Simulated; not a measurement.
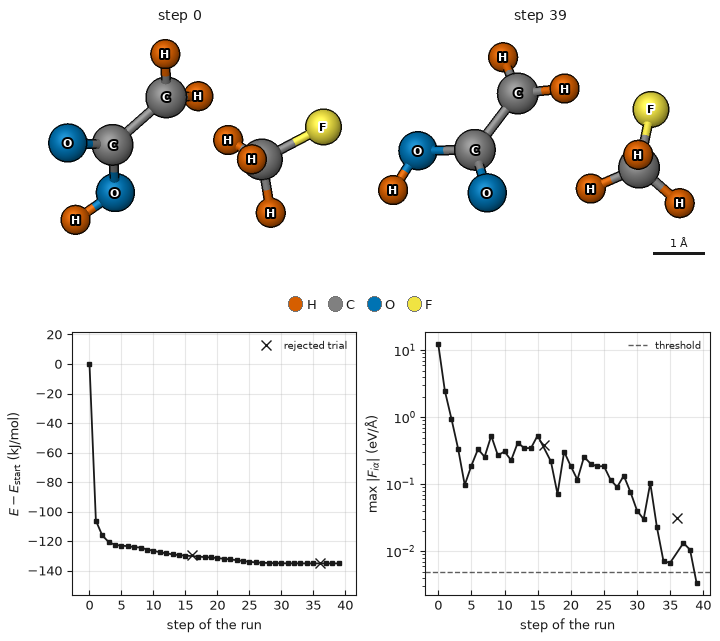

First and last geometry of a relaxation of C3H6FO2 (multiplicity 2) (started from a transition state, displaced along its imaginary mode), with the history of the run. The picture is a ball-and-stick view, seen at a tilt.

These are results of an electronic-structure code, UKS PBE0-D4/def2-TZVP, not measurements. Settings: force threshold 0.005 eV/Å; at most 200 steps.

> Read the history and describe the run.

It converged. The atom that moves furthest after the best rigid fit is an O atom (1.60 Å). Largest moves by element: O 1.60 Å, H 1.43 Å, C 0.76 Å, F 0.74 Å. Near-neighbour distances that change, for instance: C–H 0.906 → 1.091 Å, C–H 1.117 → 1.092 Å, C–C 1.429 → 1.440 Å, C–F 1.395 → 1.387 Å. Among the angles between lasting bonds that change: H–C–F 113.0° → 108.7°, F–C–H 105.7° → 108.5°, H–C–H 107.3° → 110.0°. Over 37 accepted moves (39 points after the start) the energy falls by 135.1 kJ/mol. The largest force component goes from 12 to 0.0033 eV/Å. The line search rejected the trial steps at points 16, 36 of the run, counted from 0. The run took about 130 s of wall time on a shared GPU.

```json
{"step": "0", "E − E(0), kJ/mol": "0.00", "largest force component, eV/Å": "12.4400", "note": ""}
{"step": "1", "E − E(0), kJ/mol": "-106.13", "largest force component, eV/Å": "2.4880", "note": ""}
{"step": "2", "E − E(0), kJ/mol": "-116.14", "largest force component, eV/Å": "0.9453", "note": ""}
{"step": "3", "E − E(0), kJ/mol": "-120.60", "largest force component, eV/Å": "0.3406", "note": ""}
{"step": "4", "E − E(0), kJ/mol": "-122.52", "largest force component, eV/Å": "0.0980", "note": ""}
{"step": "5", "E − E(0), kJ/mol": "-123.12", "largest force component, eV/Å": "0.1903", "note": ""}
{"step": "6", "E − E(0), kJ/mol": "-123.37", "largest force component, eV/Å": "0.3356", "note": ""}
{"step": "7", "E − E(0), kJ/mol": "-124.10", "largest force component, eV/Å": "0.2581", "note": ""}
{"step": "8", "E − E(0), kJ/mol": "-124.33", "largest force component, eV/Å": "0.5315", "note": ""}
{"step": "9", "E − E(0), kJ/mol": "-125.70", "largest force component, eV/Å": "0.2709", "note": ""}
{"step": "10", "E − E(0), kJ/mol": "-126.52", "largest force component, eV/Å": "0.3100", "note": ""}
{"step": "12", "E − E(0), kJ/mol": "-128.29", "largest force component, eV/Å": "0.4192", "note": ""}
{"step": "13", "E − E(0), kJ/mol": "-128.96", "largest force component, eV/Å": "0.3472", "note": ""}
{"step": "15", "E − E(0), kJ/mol": "-129.81", "largest force component, eV/Å": "0.5360", "note": ""}
{"step": "16", "E − E(0), kJ/mol": "-129.36", "largest force component, eV/Å": "0.3838", "note": "rejected"}
{"step": "18", "E − E(0), kJ/mol": "-130.83", "largest force component, eV/Å": "0.0720", "note": ""}
{"step": "19", "E − E(0), kJ/mol": "-131.06", "largest force component, eV/Å": "0.3077", "note": ""}
{"step": "21", "E − E(0), kJ/mol": "-131.94", "largest force component, eV/Å": "0.1174", "note": ""}
{"step": "22", "E − E(0), kJ/mol": "-132.36", "largest force component, eV/Å": "0.2574", "note": ""}
{"step": "24", "E − E(0), kJ/mol": "-133.51", "largest force component, eV/Å": "0.1850", "note": ""}
{"step": "25", "E − E(0), kJ/mol": "-133.96", "largest force component, eV/Å": "0.1880", "note": ""}
{"step": "27", "E − E(0), kJ/mol": "-134.69", "largest force component, eV/Å": "0.0912", "note": ""}
{"step": "28", "E − E(0), kJ/mol": "-134.80", "largest force component, eV/Å": "0.1351", "note": ""}
{"step": "30", "E − E(0), kJ/mol": "-135.02", "largest force component, eV/Å": "0.0407", "note": ""}
{"step": "31", "E − E(0), kJ/mol": "-135.06", "largest force component, eV/Å": "0.0303", "note": ""}
{"step": "33", "E − E(0), kJ/mol": "-135.09", "largest force component, eV/Å": "0.0230", "note": ""}
{"step": "34", "E − E(0), kJ/mol": "-135.10", "largest force component, eV/Å": "0.0071", "note": ""}
{"step": "36", "E − E(0), kJ/mol": "-135.10", "largest force component, eV/Å": "0.0310", "note": "rejected"}
{"step": "37", "E − E(0), kJ/mol": "-135.11", "largest force component, eV/Å": "0.0133", "note": ""}
{"step": "39", "E − E(0), kJ/mol": "-135.11", "largest force component, eV/Å": "0.0033", "note": ""}
```

Hardware used: one NVIDIA H100 GPU, with 2 threads (processor not recorded). The GPU was shared, and the program was a development build.
